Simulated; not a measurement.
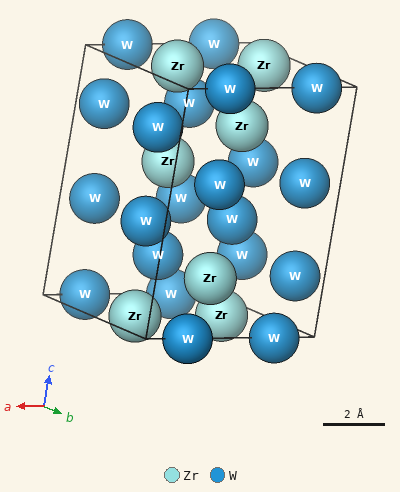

*The input geometry (spheres-only view of the cell of the calculation, set on other vectors, seen at an oblique angle). An atom can appear more than once, as a periodic image.*

**Geometry relaxation of ZrW3 (part 1 of 3)**

The run: geometry relaxation of ZrW3 (20 atoms in the cell). Method and program: DFT PBE, scalar-relativistic, plane waves, PAW, no spin polarisation.

The structure was built on a prototype by a generator; it need not be a known phase. It belongs to a series of runs on one base structure; here: elements placed on the hcp lattice at random, relaxed further on a centred mesh.

## Input file
```yaml
crystal:
  lattice:
    - [4.0325788129, -2.3450875587, -4.6745635172]
    - [3.9824615449, -2.3098162612, 4.6084874287]
    - [-2.0056442892, -8.1424907189, -0.0208059015]
  atoms:
    - { symbol: Zr, position: [0.3975525875, 0.6526500235, 0.3991363115] }
    - { symbol: Zr, position: [0.4960898908, 0.7571807119, 0.9994529242] }
    - { symbol: Zr, position: [0.8060530454, 0.550721521, 0.7959902692] }
    - { symbol: Zr, position: [0.702989977, 0.449006756, 0.2032852333] }
    - { symbol: Zr, position: [0.4933554024, 0.2416066976, 0.0011088184] }
    - { symbol: W, position: [0.0997400237, 0.3427497098, 0.6010247989] }
    - { symbol: W, position: [0.9005035296, 0.1474318513, 0.4010254815] }
    - { symbol: W, position: [0.5976107471, 0.8550604256, 0.6007826377] }
    - { symbol: W, position: [0.1835250855, 0.4445325285, 0.2030443293] }
    - { symbol: W, position: [0.0087970398, 0.2439398528, 0.000889759] }
    - { symbol: W, position: [0.8101939223, 0.0519568462, 0.7893149748] }
    - { symbol: W, position: [0.7158886045, 0.9557743084, 0.2038208397] }
    - { symbol: W, position: [0.2937449731, 0.5500310601, 0.7916429127] }
    - { symbol: W, position: [0.1000616575, 0.8571552508, 0.598263325] }
    - { symbol: W, position: [0.9003789735, 0.652767958, 0.4032488652] }
    - { symbol: W, position: [0.5992173645, 0.3450959227, 0.5979266374] }
    - { symbol: W, position: [0.3947485311, 0.1444071693, 0.4061296617] }
    - { symbol: W, position: [0.186347373, 0.9522542678, 0.2031299718] }
    - { symbol: W, position: [0.0090509505, 0.75802654, 0.9995191348] }
    - { symbol: W, position: [0.2938316399, 0.0497147355, 0.7951720144] }
  symmetry: { detect: false }
basis:
  ecutwfc: 420
kpoints:
  mp_grid: { grid: [3, 3, 3] }
hamiltonian:
  xc: pbe
scf:
  occupations: { method: gaussian, width: 0.1 }
  lower_state_search: "off"
output:
  forces: true
  stress: true
  eigenvalues: true
relax:
  adjacent_minimum: "off"
  f_tol: 0.04
  max_steps: 25
  cell: { stress_tol: 0.3 }
```

Run as:
```bash
dft run input.yaml --threads 4 --pin off --max-ram 9216MiB --backend cpu --events-out ev --progress --plain --runs-dir out
```

## The program's output
```
Engine: dft, aarch64-unknown-linux-gnu
Pseudopotentials: kind: paw
Pseudopotential: Zr, paw, valence charge 12, recommended cutoff 420 eV (normal), Zr.paw
Pseudopotential: W, paw, valence charge 14, recommended cutoff 420 eV (normal), W.paw
Functional definition: PBE
  parameter kappa = 0.804
  parameter beta = 0.06672455060314922
  exchange = pbe_x(kappa = kappa, mu = beta*pi^2/3)
  correlation = pbe_c(beta = beta)
Crystal: 20 atoms, lattice volume = 346.234 Å³
Basis set: ecut = 420 eV, 6733 PW (Γ), exchange–correlation on 90×90×120 points (8 copies of the dense FFT grid, shifted against one another)
Bands: 162, of which v1, the nominal top of the filled ones, is band 135 counted from 1 (134 counted from 0)
Symmetry: 1 space group operations
k-points: 14 of 27 (time reversal used)
Non-local potential: Zr, projectors of the file, l = 0: 3, l = 1: 2, l = 2: 2, l = 3: 2
Non-local potential: W, projectors of the file, l = 0: 3, l = 1: 2, l = 2: 2, l = 3: 1
PAW form: soft (Blöchl's): semilocal exchange-correlation on the pseudo side does not see the compensation charge
PAW one-centre angular grid: Zr, 590 points (default); XC on 64 Gauss nodes
PAW one-centre angular grid: W, 590 points (default); XC on 64 Gauss nodes
Initial density: superposition of atomic densities (neutral atoms: chi_scale 0, normalization atom), corrected by the library's trained network
Initial wavefunctions: pseudopotential atomic-orbital guess
Functional: x = pbe(κ = 0.804, μ = 0.2195149727645171), c = pbe(β = 0.06672455060314922)
SCF iter   1: F=—  HF=-176689.885083 eV  |F-HF|=—  |Δ(HF+E_count)|=         —  Δρ=6.47e-3  dr2=6.16e-1  ethr=1.77e-3  ⟨swp⟩=4.6  Hψ=8383  notcnv=0  defer=1
preconditioner: auto → Kerker (q_TF=auto, 2.618 Å⁻¹)  [metal: Δε(μ)=0.007 eV  Ē_g=4.416 eV  σ=0.100 eV  W_gap=0.04  n_scr=100 (ndim 8)  ℏωp=20.9 eV  f_vac=0.000  D(μ)=14.90/eV (n_scr^D=128)]
SCF iter   2: F=—  HF=-176689.840191 eV  |F-HF|=—  |Δ(HF+E_count)|=   4.49e-2  Δρ=3.40e-3  dr2=1.63e-1  ethr=2.28e-4  ⟨swp⟩=1.0  Hψ=2618  notcnv=0  defer=3
SCF iter   3: F=—  HF=-176689.824991 eV  |F-HF|=—  |Δ(HF+E_count)|=   1.52e-2  Δρ=5.05e-4  dr2=1.09e-3  ethr=6.03e-5  ⟨swp⟩=2.0  Hψ=2523  notcnv=0  defer=3
SCF iter   4: F=—  HF=-176689.824816 eV  |F-HF|=—  |Δ(HF+E_count)|=   1.76e-4  Δρ=9.15e-5  dr2=4.47e-5  ethr=4.02e-7  ⟨swp⟩=2.0  Hψ=2777  notcnv=0  defer=3
SCF iter   5: F=—  HF=-176689.824919 eV  |F-HF|=—  |Δ(HF+E_count)|=   1.03e-4  Δρ=2.16e-5  dr2=1.77e-6  ethr=1.65e-8  ⟨swp⟩=2.1  Hψ=3759  notcnv=0  defer=3
SCF iter   6: F=-176689.824918 eV  HF=-176689.824919 eV  |F-HF|=2.12e-8  |Δ(HF+E_count)|=   3.21e-7  Δρ=4.14e-6  dr2=5.83e-8  ethr=3.70e-11  ⟨swp⟩=11.1  Hψ=10995  notcnv=0
SCF 1 converged in 6 iterations: F = -176689.824918 eV  dr2 = 5.83e-8
  greatest PAW one-centre occupation: 1.000 electrons in one spin orbital (limit 2), on the W atom at site 12 (counted from 0), in its partial waves of l = 0
relax step   1: F+E_penalty+E_count = -176689.82491849 eV  Δ(F+E_penalty+E_count) = +0.000e0 eV  max|allowed force component| = 3.623e-1 eV/Å  Δτ_max = 0.0000 Å  P = -0.243 GPa  Ω = 346.234 Å³  (6 SCF iters, dr2 threshold 1.00e-7 eV, accepted)
Crystal: 20 atoms, lattice volume = 343.612 Å³
Basis set: ecut = 420 eV, 6701 PW (Γ), exchange–correlation on 90×90×120 points (8 copies of the dense FFT grid, shifted against one another)
Initial density: handed on by an earlier stage of this run
Initial wavefunctions: those handed on with the density
iter 1 solved again at ethr=4.51e-4 eV; its pass at ethr=3.10e-3 eV (dr2=1.22e0 eV) is discarded
SCF iter   1: F=—  HF=-176689.381263 eV  |F-HF|=—  |Δ(HF+E_count)|=         —  Δρ=1.08e-2  dr2=1.22e0  ethr=4.51e-4  ⟨swp⟩=1.4  Hψ=12822  notcnv=0
preconditioner: auto → Kerker (q_TF=auto, 2.621 Å⁻¹)  [metal: Δε(μ)=0.037 eV  Ē_g=4.417 eV  σ=0.100 eV  W_gap=0.20  n_scr=100 (ndim 8)  ℏωp=21.0 eV  f_vac=0.000  D(μ)=11.75/eV (n_scr^D=92)]
SCF iter   2: F=—  HF=-176689.286740 eV  |F-HF|=—  |Δ(HF+E_count)|=   9.45e-2  Δρ=6.18e-3  dr2=3.76e-1  ethr=4.51e-4  ⟨swp⟩=1.0  Hψ=2268  notcnv=0
SCF iter   3: F=—  HF=-176689.239514 eV  |F-HF|=—  |Δ(HF+E_count)|=   4.72e-2  Δρ=7.65e-4  dr2=3.06e-3  ethr=1.39e-4  ⟨swp⟩=2.0  Hψ=2636  notcnv=0
SCF iter   4: F=—  HF=-176689.238644 eV  |F-HF|=—  |Δ(HF+E_count)|=   8.70e-4  Δρ=1.45e-4  dr2=7.71e-5  ethr=1.13e-6  ⟨swp⟩=2.0  Hψ=3040  notcnv=0
SCF iter   5: F=—  HF=-176689.238643 eV  |F-HF|=—  |Δ(HF+E_count)|=   9.59e-7  Δρ=2.77e-5  dr2=2.08e-6  ethr=2.86e-8  ⟨swp⟩=2.0  Hψ=3259  notcnv=0
SCF iter   6: F=-176689.238643 eV  HF=-176689.238643 eV  |F-HF|=3.03e-8  |Δ(HF+E_count)|=   5.98e-8  Δρ=5.38e-6  dr2=9.27e-8  ethr=7.41e-10  ⟨swp⟩=8.1  Hψ=9315  notcnv=0
SCF 2 converged in 6 iterations: F = -176689.238643 eV  dr2 = 9.27e-8
  greatest PAW one-centre occupation: 1.000 electrons in one spin orbital (limit 2), on the W atom at site 16 (counted from 0), in its partial waves of l = 0
relax step   2: F+E_penalty+E_count = -176689.23864320 eV  Δ(F+E_penalty+E_count) = +5.863e-1 eV  max|allowed force component| = 1.183e0 eV/Å  Δτ_max = 0.1185 Å  P = +2.053 GPa  Ω = 343.612 Å³  energy of the carried Pulay correction = +9.005e-4 eV  (6 SCF iters, dr2 threshold 2.00e-6 eV, rejected (line search))
Crystal: 20 atoms, lattice volume = 346.122 Å³
Basis set: ecut = 420 eV, 6745 PW (Γ), exchange–correlation on 90×90×120 points (8 copies of the dense FFT grid, shifted against one another)
iter 1 solved again at ethr=2.81e-4 eV; its pass at ethr=3.10e-3 eV (dr2=7.58e-1 eV) is discarded
SCF iter   1: F=—  HF=-176689.962767 eV  |F-HF|=—  |Δ(HF+E_count)|=         —  Δρ=8.55e-3  dr2=7.59e-1  ethr=2.81e-4  ⟨swp⟩=1.6  Hψ=12743  notcnv=0
preconditioner: auto → Kerker (q_TF=auto, 2.618 Å⁻¹)  [metal: Δε(μ)=0.036 eV  Ē_g=4.415 eV  σ=0.100 eV  W_gap=0.20  n_scr=100 (ndim 8)  ℏωp=20.9 eV  f_vac=0.000  D(μ)=13.55/eV (n_scr^D=100)]
SCF iter   2: F=—  HF=-176689.903363 eV  |F-HF|=—  |Δ(HF+E_count)|=   5.94e-2  Δρ=4.86e-3  dr2=2.37e-1  ethr=2.81e-4  ⟨swp⟩=1.0  Hψ=2268  notcnv=0
SCF iter   3: F=—  HF=-176689.873493 eV  |F-HF|=—  |Δ(HF+E_count)|=   2.99e-2  Δρ=6.04e-4  dr2=1.95e-3  ethr=8.76e-5  ⟨swp⟩=2.0  Hψ=2669  notcnv=0
SCF iter   4: F=—  HF=-176689.872934 eV  |F-HF|=—  |Δ(HF+E_count)|=   5.59e-4  Δρ=1.09e-4  dr2=4.40e-5  ethr=7.21e-7  ⟨swp⟩=2.0  Hψ=3045  notcnv=0
SCF iter   5: F=—  HF=-176689.872966 eV  |F-HF|=—  |Δ(HF+E_count)|=   3.17e-5  Δρ=2.22e-5  dr2=1.41e-6  ethr=1.63e-8  ⟨swp⟩=2.0  Hψ=3561  notcnv=0
SCF iter   6: F=—  HF=-176689.873009 eV  |F-HF|=—  |Δ(HF+E_count)|=   4.30e-5  Δρ=4.06e-6  dr2=4.63e-8  ethr=5.24e-10  ⟨swp⟩=2.1  Hψ=3642  notcnv=0
SCF iter   7: F=-176689.873009 eV  HF=-176689.873009 eV  |F-HF|=3.20e-10  |Δ(HF+E_count)|=   1.37e-9  Δρ=6.86e-7  dr2=1.30e-9  ethr=2.67e-12  ⟨swp⟩=8.6  Hψ=9560  notcnv=0
SCF 3 converged in 7 iterations: F = -176689.873009 eV  dr2 = 1.30e-9
relax step   3: F+E_penalty+E_count = -176689.87300886 eV  Δ(F+E_penalty+E_count) = -4.809e-2 eV  max|allowed force component| = 6.642e-2 eV/Å  Δτ_max = 0.0283 Å  P = -0.224 GPa  Ω = 346.122 Å³  energy of the carried Pulay correction = +3.839e-5 eV  (7 SCF iters, accepted)
Crystal: 20 atoms, lattice volume = 345.581 Å³
iter 1 solved again at ethr=3.30e-6 eV; its pass at ethr=3.10e-3 eV (dr2=8.90e-3 eV) is discarded
SCF iter   1: F=—  HF=-176689.876235 eV  |F-HF|=—  |Δ(HF+E_count)|=         —  Δρ=9.35e-4  dr2=9.04e-3  ethr=3.30e-6  ⟨swp⟩=3.0  Hψ=9736  notcnv=0
preconditioner: auto → Kerker (q_TF=auto, 2.618 Å⁻¹)  [metal: Δε(μ)=0.012 eV  Ē_g=4.424 eV  σ=0.100 eV  W_gap=0.07  n_scr=100 (ndim 8)  ℏωp=20.9 eV  f_vac=0.000  D(μ)=13.45/eV (n_scr^D=100)]
SCF iter   2: F=—  HF=-176689.875604 eV  |F-HF|=—  |Δ(HF+E_count)|=   6.31e-4  Δρ=5.06e-4  dr2=2.35e-3  ethr=3.30e-6  ⟨swp⟩=1.0  Hψ=2268  notcnv=0
SCF iter   3: F=—  HF=-176689.875333 eV  |F-HF|=—  |Δ(HF+E_count)|=   2.71e-4  Δρ=6.89e-5  dr2=3.28e-5  ethr=8.71e-7  ⟨swp⟩=1.9  Hψ=2337  notcnv=0
SCF iter   4: F=—  HF=-176689.875398 eV  |F-HF|=—  |Δ(HF+E_count)|=   6.53e-5  Δρ=1.39e-5  dr2=1.10e-6  ethr=1.21e-8  ⟨swp⟩=2.0  Hψ=2555  notcnv=0
iter 5 did not close the SCF: its close was put off for the readings that it lacked (scf_convergence_deferred on its scf_iter line)
SCF iter   5: F=-176689.875398 eV  HF=-176689.875398 eV  |F-HF|=5.51e-8  |Δ(HF+E_count)|=   1.78e-7  Δρ=3.59e-6  dr2=7.59e-8  ethr=4.06e-10  ⟨swp⟩=2.0  Hψ=3169  notcnv=0
SCF iter   6: F=-176689.875398 eV  HF=-176689.875398 eV  |F-HF|=7.28e-10  |Δ(HF+E_count)|=   1.06e-8  Δρ=6.14e-7  dr2=1.49e-9  ethr=2.81e-11  ⟨swp⟩=3.9  Hψ=7114  notcnv=0
SCF 4 converged in 6 iterations: F = -176689.875398 eV  dr2 = 1.49e-9
relax step   4: F+E_penalty+E_count = -176689.87539778 eV  Δ(F+E_penalty+E_count) = -2.389e-3 eV  max|allowed force component| = 1.409e-2 eV/Å  Δτ_max = 0.0074 Å  P = +0.098 GPa  Ω = 345.581 Å³  energy of the carried Pulay correction = +2.237e-4 eV  (6 SCF iters, dr2 threshold 5.19e-7 eV, accepted)
Initial wavefunctions: pseudopotential atomic-orbital guess (no wavefunctions were taken with the density)
iter 1 solved again at ethr=3.77e-8 eV; its pass at ethr=3.10e-3 eV (dr2=1.02e-4 eV) is discarded
SCF iter   1: F=—  HF=-176689.875545 eV  |F-HF|=—  |Δ(HF+E_count)|=         —  Δρ=6.26e-5  dr2=5.11e-7  ethr=3.77e-8  ⟨swp⟩=3.6  Hψ=15032  notcnv=0
preconditioner: auto → Kerker (q_TF=auto, 2.618 Å⁻¹)  [metal: Δε(μ)=0.012 eV  Ē_g=4.424 eV  σ=0.100 eV  W_gap=0.07  n_scr=100 (ndim 8)  ℏωp=20.9 eV  f_vac=0.000  D(μ)=13.52/eV (n_scr^D=100)]
SCF iter   2: F=—  HF=-176689.875278 eV  |F-HF|=—  |Δ(HF+E_count)|=   2.67e-4  Δρ=3.20e-5  dr2=1.35e-7  ethr=1.89e-10  ⟨swp⟩=2.1  Hψ=3159  notcnv=0
iter 3 did not close the SCF: its close was put off for the readings that it lacked (scf_convergence_deferred on its scf_iter line)
SCF iter   3: F=-176689.875283 eV  HF=-176689.875283 eV  |F-HF|=2.91e-11  |Δ(HF+E_count)|=   5.42e-6  Δρ=7.77e-7  dr2=8.56e-10  ethr=5.01e-11  ⟨swp⟩=2.3  Hψ=4139  notcnv=0
iter 4 did not close the SCF: its close was put off for the readings that it lacked (scf_convergence_deferred on its scf_iter line)
SCF iter   4: F=-176689.875283 eV  HF=-176689.875283 eV  |F-HF|=2.91e-11  |Δ(HF+E_count)|=  2.33e-10  Δρ=2.40e-7  dr2=7.27e-11  ethr=1.00e-12  ⟨swp⟩=1.1  Hψ=2269  notcnv=0
iter 5 did not close the SCF: its close was put off for the readings that it lacked (scf_convergence_deferred on its scf_iter line)
SCF iter   5: F=-176689.875283 eV  HF=-176689.875283 eV  |F-HF|=2.91e-11  |Δ(HF+E_count)|=  2.91e-11  Δρ=2.59e-8  dr2=1.90e-12  ethr=1.00e-12  ⟨swp⟩=1.0  Hψ=2268  notcnv=0
iter 6 did not close the SCF: its close was put off for the readings that it lacked (scf_convergence_deferred on its scf_iter line)
SCF iter   6: F=-176689.875283 eV  HF=-176689.875283 eV  |F-HF|=0.00e0  |Δ(HF+E_count)|=    0.00e0  Δρ=5.21e-9  dr2=1.25e-13  ethr=1.00e-12  ⟨swp⟩=1.0  Hψ=2268  notcnv=0
SCF iter   7: F=-176689.875283 eV  HF=-176689.875283 eV  |F-HF|=0.00e0  |Δ(HF+E_count)|=  2.91e-11  Δρ=9.04e-10  dr2=4.48e-15  ethr=1.00e-12  ⟨swp⟩=1.4  Hψ=4778  notcnv=0
SCF 5 converged in 7 iterations: F = -176689.875283 eV  dr2 = 4.48e-15
relax step   5: F+E_penalty+E_count = -176689.87528311 eV  Δ(F+E_penalty+E_count) = +1.147e-4 eV  max|allowed force component| = 1.409e-2 eV/Å  Δτ_max = 0.0000 Å  P = +0.098 GPa  Ω = 345.581 Å³  stress off target by 1.40e-1 GPa  SCF on the basis re-selected at this cell (its energy is not comparable with the rows above)  (7 SCF iters)
```

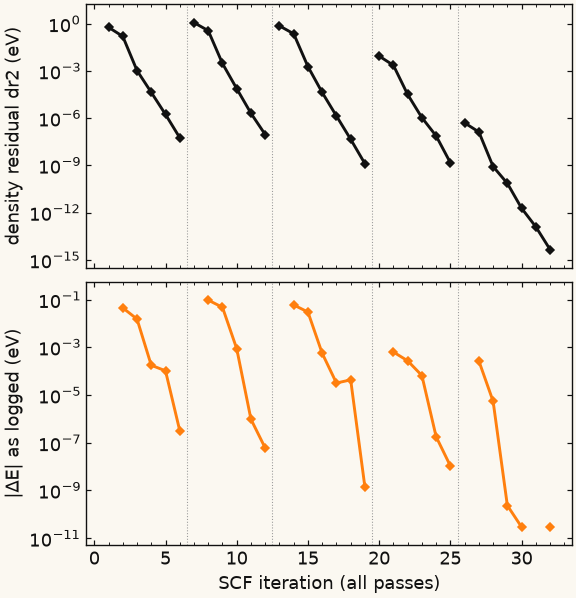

*Convergence of the self-consistent field: density residual dr2 and size of the energy change against the SCF iteration. The dotted lines part the SCF passes of the relaxation: geometry steps, rejected trials and re-solves on a re-selected basis.*

The 5 passes take 6 to 7 iterations each, 32 in all.

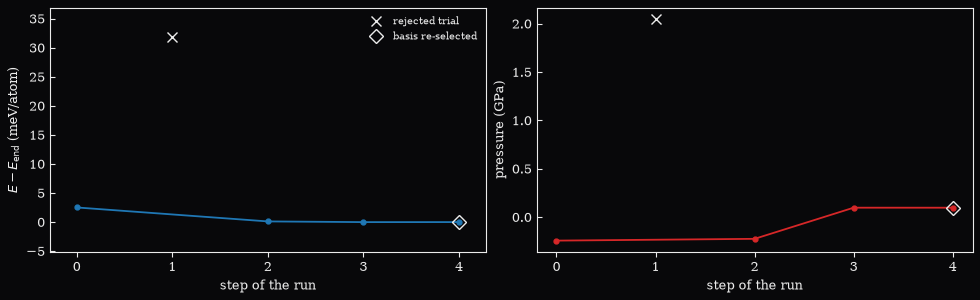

*Progress of the relaxation, step by step (the first geometry is step 0 here and step 1 in the log).*

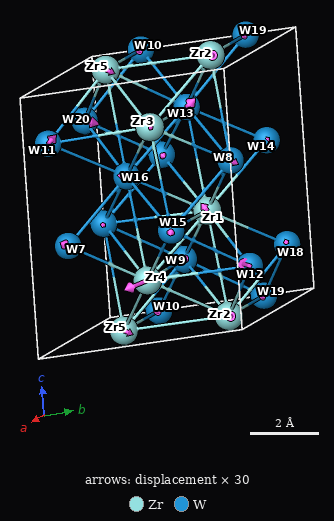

*The starting structure with the displacements (without the part carried along by the change of the cell) as pink arrows, magnified 30 times (ball-and-stick view of the cell of the calculation, seen slightly off an axis).*

After 3 geometry steps the energy has fallen by 2.5 meV per atom. Largest force component: 0.36 eV/Å at the start, 0.014 eV/Å at the end. The pressure goes from −0.24 to 0.10 GPa. The line search rejected the trial step at point 1 (counted from 0) and went back. Zr4 moves most relative to the cell: 0.033 Å. Largest moves by element: Zr 0.033 Å, W 0.031 Å. Cell: a 6.604 → 6.552 Å (−0.8 %), b 6.514 → 6.500 Å (−0.2 %), c 8.386 → 8.444 Å (+0.7 %), α 78.7° → 78.8°, β 78.4° → 78.6°, γ 90.1° → 89.9°. Volume −0.2 %. Distances before and after: Zr4–W9 3.173 → 3.124 Å, Zr1–Zr2 3.217 → 3.257 Å, Zr2–W19 3.216 → 3.181 Å, Zr3–W13 3.391 → 3.357 Å. The space group stays P1 (No. 1). A last SCF at the same geometry on a re-selected plane-wave basis shifts the energy by +0.0 meV per atom. (Atoms are counted from 1 in the order of the input.)

```
basis re-selected at this cell: Δ(F+E_penalty+E_count) = +1.147e-4 eV, ΔP = -0.000 GPa vs the last step (what re-selecting the basis moved, of the pressure what is left beyond the Pulay correction that the steps carried, after the strain that the cell walked since its last selection, with what the two solves' SCF thresholds leave and, on support functions, any second-order correction that the steps lacked; it is no measure of the basis error at this ecutwfc). This SCF's stress stands 1.40e-1 GPa from its target on what of the cell is left free (relax.cell.stress_tol is 3.00e-1 GPa) and its largest allowed force component is 1.41e-2 eV/Å (relax.f_tol is 4.00e-2 eV/Å): within both
SCF converged after 7 iterations
Free energy (F): -176689.875283 eV
Harris-Foulkes:  -176689.875283 eV  (|F-HF|=0.00e0)
Internal energy: -176689.807691 eV  (E = F + TS)
E sigma→0 (E₀):  -176689.841487 eV
Entropy (-TS):   -0.067592 eV (-3.380 meV/atom)
Fermi energy:    19.722647 eV
--- Per-component energies (eV) ---
  E_band       = -1792.782743
  E_kinetic    = 8416.883455
  E_local      = -12741.469208  (includes V_loc(G=0)·N_el)
  E_nonlocal   = 415.478379
  E_hartree    = 4464.928286
  E_xc         = -4811.670431
  E_vxc        = -4536.295396  (∫ρ·V_xc dr)
  E_paw        = -143208.117480  (= ΣΔE_a)
  E_vpaw       = -2277.235752  (= ΣTr[D̂ρ^β])
  E_aug_tail   = -0.000795  (compensation charges beyond the density's cutoff)
  E_ewald      = -29225.839898
  E_smearing   = -0.067592  (= −TS)
  E_closure    = -0.000000  (closes the sum)
  Σ components = -176689.875283   (vs F -176689.875283, Δ=0.00e0)
--- Forces (eV/Å), atoms counted from 1 ---
  atom   1  Zr     0.00211071    -0.00266755     0.00633080
  atom   2  Zr    -0.00761322     0.00660711     0.00757904
  atom   3  Zr     0.01408589    -0.00329247    -0.00105808
  atom   4  Zr     0.00188449    -0.00864224    -0.00968678
  atom   5  Zr    -0.00996139     0.00818632    -0.00185775
  atom   6  W     -0.00698797     0.00688928    -0.00305129
  atom   7  W     -0.00372815     0.00143625     0.00384969
  atom   8  W      0.00670338    -0.00240151    -0.00256992
  atom   9  W     -0.00435636     0.00420371     0.01053974
  atom  10  W      0.00237001    -0.00048457    -0.00365015
  atom  11  W      0.00445810    -0.00617667    -0.00353924
  atom  12  W      0.00478714    -0.00708166    -0.00183934
  atom  13  W     -0.00179537     0.01156453     0.00354382
  atom  14  W      0.00133078    -0.00457134    -0.00259875
  atom  15  W      0.00077628    -0.01017518     0.00092534
  atom  16  W     -0.00322646     0.00502042     0.00102233
  atom  17  W     -0.00014628     0.00241744     0.00225810
  atom  18  W     -0.00414822    -0.00341545     0.00022943
  atom  19  W      0.00263175    -0.00519202     0.00075404
  atom  20  W      0.00082491     0.00777565    -0.00718105
  max |Σ_I F_I| component: 4.54e-8 eV/Å
--- Stress (GPa, compression-positive) ---
        0.135440      -0.007906      -0.000592
       -0.007906       0.101876       0.044552
       -0.000592       0.044552       0.055533
  P = ⅓ Tr σ = 0.0976 GPa (0.976 kbar)
--- Band table (eV; the first three rows and the last of 14) ---
```

Cost: the PBE cell relaxation behind this (20 atoms in its input) took 2.4 min (wall time) on 4 threads of Arm Neoverse V2, with a peak memory of 1.6 GiB. The host was shared with other jobs. The program was a development build.
